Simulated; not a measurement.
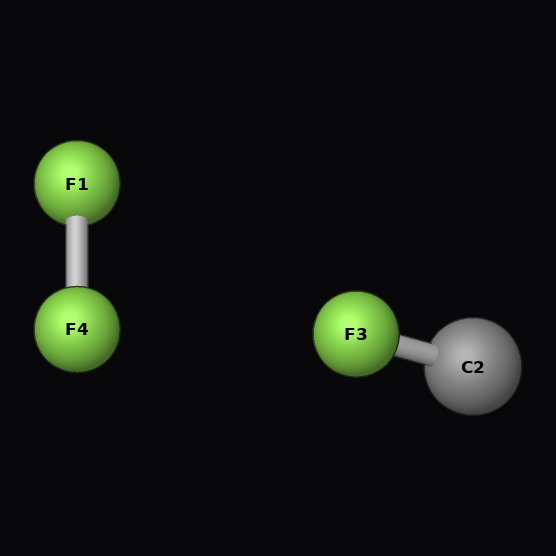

The questions are on Mulliken charges. The species has charge +1 and is a spin singlet. The computed structure is the end point of a PBE0-D4/def2-TZVP optimisation. No frequency run is at hand to confirm it as a minimum. Properties computed with RKS PBE0-D4/def2-TZVP.

Give the Mulliken charges atom by atom.

```
atom  value (e)
  F1       0.01
  C2       0.67
  F3       0.32
  F4       0.01
```

Mulliken values depend strongly on the basis set and can even reverse the polarity of a bond.

Cost: the PBE0-D4/def2-TZVP run behind this (4 atoms in its input) took 6 s on 2 threads of Arm Neoverse V1. The host was shared, and the program was a development build.
